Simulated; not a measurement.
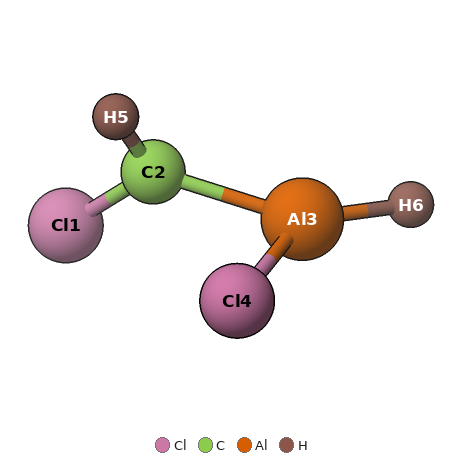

Atoms carry their numbers in the input. The species has charge +1 and is a spin singlet. Computed geometry: PBE-D4/def2-SVP optimisation. No frequency run is at hand to confirm it as a minimum.

List the bonds and their lengths.

```
   bond  length (Å)
 Cl1–C2       1.654
 C2–Al3       2.009
  C2–H5       1.115
Al3–Cl4       2.120
 Al3–H6       1.565
```

Time and hardware: the run behind this (6 atoms in its input) took 29 s of wall time on 2 threads of Arm Neoverse V1. The host was shared, so the time is rough. The program was a development build.
